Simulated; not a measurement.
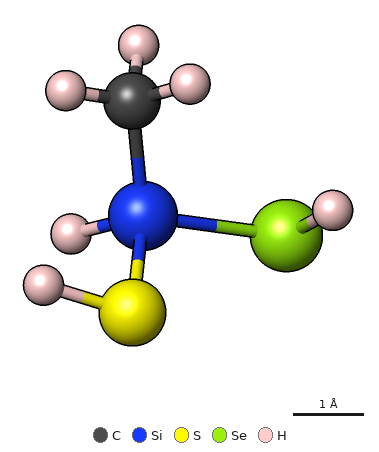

CH6SSeSi (coarse preliminary run), before the relaxation. Style: ball-and-stick. Shown at a tilt.

The start comes from a force field.

Computed with an electronic-structure code, RKS PBE-D4/def2-SVP.

Input
```yaml
crystal:
  periodic: [false, false, false]
  atoms:
    - {symbol: C, position_ang: [-1.150800, 0.285600, -0.225800]}
    - {symbol: Si, position_ang: [0.416200, -0.592300, -0.115400]}
    - {symbol: S, position_ang: [1.258800, -0.244300, 1.802400]}
    - {symbol: Se, position_ang: [1.914800, 0.169900, -1.736500]}
    - {symbol: H, position_ang: [-1.646500, 0.148000, -1.254300]}
    - {symbol: H, position_ang: [-1.018800, 1.432000, -0.099700]}
    - {symbol: H, position_ang: [-1.864800, -0.031300, 0.552800]}
    - {symbol: H, position_ang: [0.219400, -2.011600, -0.303300]}
    - {symbol: H, position_ang: [0.184800, -0.789900, 2.515500]}
    - {symbol: H, position_ang: [1.770100, 1.582700, -1.132900]}
basis:
  gaussian: {orbitals: def2-SVP}
hamiltonian: {xc: pbe, dispersion: d4}
relax: {f_tol: 0.03, max_steps: 200}
```

Launched with:
```bash
dft run in.yaml --threads 4 --pin off --events-out ev --progress --plain --max-ram 10444MiB
```

**Predict the outcome.**

Over 8 geometry steps the energy falls by 26.6 kJ/mol. Largest force component: 2.3 eV/Å at the start, 0.011 eV/Å at the end. The forces were under the threshold at step 5 (counted from 0), but the run went on from there. H9 moves most after the best rigid fit: 0.32 Å. By element the largest moves are H 0.32 Å, S 0.12 Å, C 0.09 Å, Se 0.05 Å, Si 0.02 Å. Some distances before and after: C1–Si2 1.800 → 1.884 Å, Si2–H8 1.445 → 1.504 Å, Se4–H10 1.543 → 1.487 Å, C1–H6 1.161 → 1.108 Å. Among the angles between lasting bonds that change: Se4–Si2–H8 108.5° → 102.9°, Si2–Se4–H10 88.1° → 92.3°, H5–C1–H6 105.3° → 108.7°. The run took 13 s on 4 threads of Arm Neoverse V1 (shared host).

Step by step:

```json
{"step": "0", "E − E(0), kJ/mol": "0.00", "largest force component, eV/Å": "2.2950"}
{"step": "1", "E − E(0), kJ/mol": "-20.52", "largest force component, eV/Å": "0.9278"}
{"step": "2", "E − E(0), kJ/mol": "-25.23", "largest force component, eV/Å": "0.2818"}
{"step": "3", "E − E(0), kJ/mol": "-25.87", "largest force component, eV/Å": "0.1292"}
{"step": "4", "E − E(0), kJ/mol": "-26.31", "largest force component, eV/Å": "0.0682"}
{"step": "5", "E − E(0), kJ/mol": "-26.48", "largest force component, eV/Å": "0.0285"}
{"step": "6", "E − E(0), kJ/mol": "-26.54", "largest force component, eV/Å": "0.0723"}
{"step": "7", "E − E(0), kJ/mol": "-26.56", "largest force component, eV/Å": "0.0426"}
{"step": "8", "E − E(0), kJ/mol": "-26.59", "largest force component, eV/Å": "0.0105"}
```

Final geometry:

```xyz
10

C    -1.2378    0.2916   -0.2048
Si    0.4226   -0.5963   -0.1347
S     1.3400   -0.3299    1.8126
Se    1.9324    0.1587   -1.6934
H    -1.6829    0.1846   -1.2148
H    -1.1126    1.3700    0.0166
H    -1.9435   -0.1383    0.5364
H     0.2591   -2.0464   -0.5004
H     0.1677   -0.4722    2.4978
H     1.9383    1.5270   -1.1123
```

After the run, drawn alike:

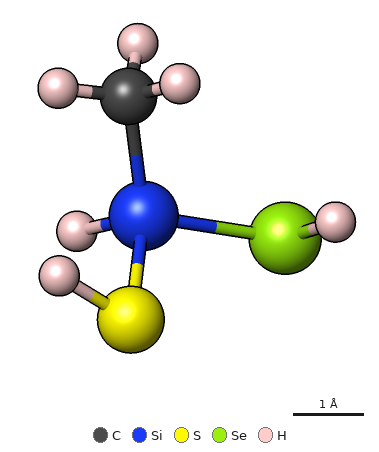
